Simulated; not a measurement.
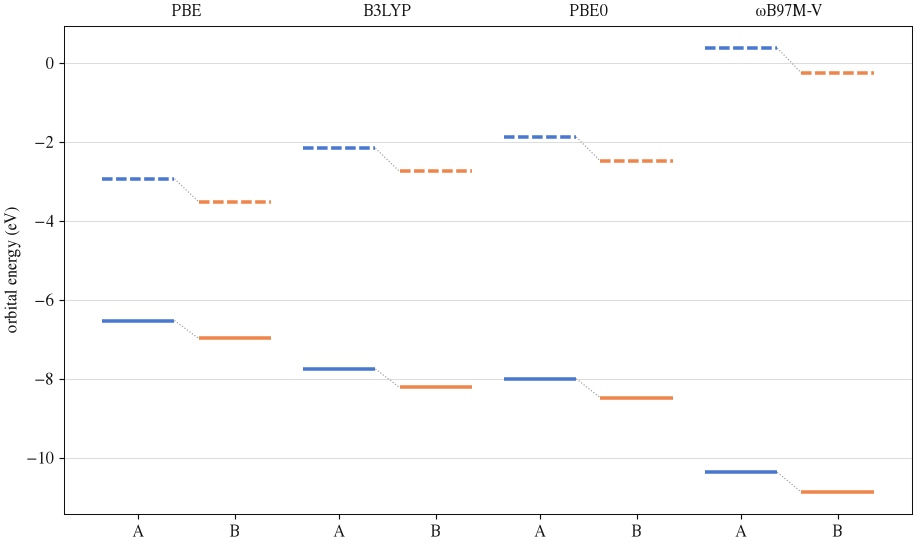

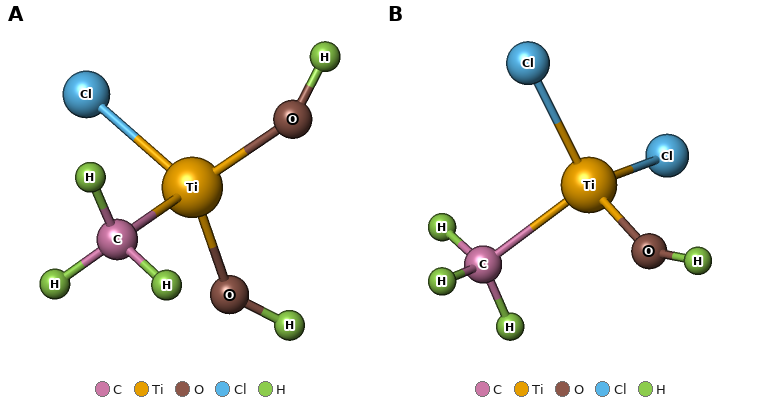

One change: A, CH₅ClO₂Ti (SMILES [CH3][Ti]([OH])([OH])[Cl]), becomes B, CH₄Cl₂OTi (SMILES [CH3][Ti]([OH])([Cl])[Cl]). OH on Ti is replaced by Cl. HOMO (solid) and LUMO (dashed) computed in def2-TZVPP at PBE0-D4/def2-TZVP geometries, both minima by their frequencies, gas phase. Empty levels above zero depend strongly on the basis.

What does the change do to HOMO and LUMO?

Answer. PBE: the HOMO falls by 0.45 eV, the LUMO falls by 0.58 eV, and the separation goes from 3.59 to 3.46 eV. B3LYP: the HOMO falls by 0.47 eV, the LUMO falls by 0.59 eV, and the separation goes from 5.59 to 5.47 eV. PBE0: the HOMO falls by 0.48 eV, the LUMO falls by 0.61 eV, and the separation goes from 6.13 to 6.00 eV. ωB97M-V: the HOMO falls by 0.50 eV, the LUMO falls by 0.63 eV, and the separation goes from 10.75 to 10.62 eV.

Do the functionals agree on the effect?

Answer. They agree on the direction for both levels; the HOMO shift lies between −0.50 and −0.45 eV and the LUMO shift between −0.63 and −0.58 eV, while the separations themselves differ by up to 7.2 eV between functionals.
